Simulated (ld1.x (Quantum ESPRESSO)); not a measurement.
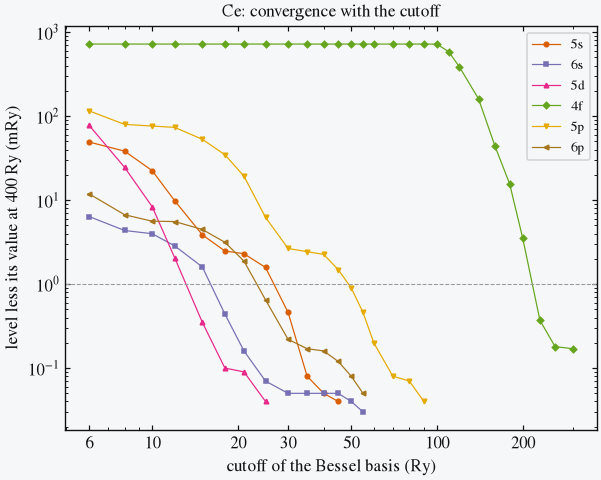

The pseudo-atom Hamiltonian at the reference potential is diagonalised in spherical Bessel functions (20 bohr box) up to the cutoff. Curves: distance of each valence level from its value at 400 Ry.

Ld1.x (Quantum ESPRESSO) 7.5 input:

```
 &input
   title='Ce', zed=58., rel=1, dft='PZ', iswitch=3,
   config='[Xe] 4f0.5 5d1.5 6s2 6p0'
 /
 &inputp
   pseudotype=2, tm=.true., lloc=1,
   nlcc=.true., new_core_ps=.true.
 /
4
5S  1  0   2.00   0.00  2.45  2.45  0.0
5D  3  2   1.50   0.00  2.05  2.05  0.0
4F  4  3   0.50   0.00  1.20  1.20  0.0
5P  2  1   6.00   0.00  1.75  1.75  0.0
 &test
   configts(1)='4f0.5 5s2 5p6 5d1.5 6s2 6p0'
 /
```

From which cutoff is the occupation-weighted sum of levels good to 10 mRy, and to 1 mRy?

Answer. 180 Ry and 230 Ry, on the ladder of cutoffs that was run.

Which occupied shell is the hardest?

Answer. 4f: its level needs 230 Ry to come within 1 mRy, against 50 Ry for 5p.

At which cutoff does each level come within 1 mRy for good?

Answer. 5s: 30 Ry; 6s: 18 Ry; 5d: 15 Ry; 4f: 230 Ry; 5p: 50 Ry; 6p: 25 Ry.

The potential isn't sound: the pseudo-atom misses its own reference levels by up to 0.38 eV.

The run behind this took 3.7 s of wall time on one thread (processor not recorded).
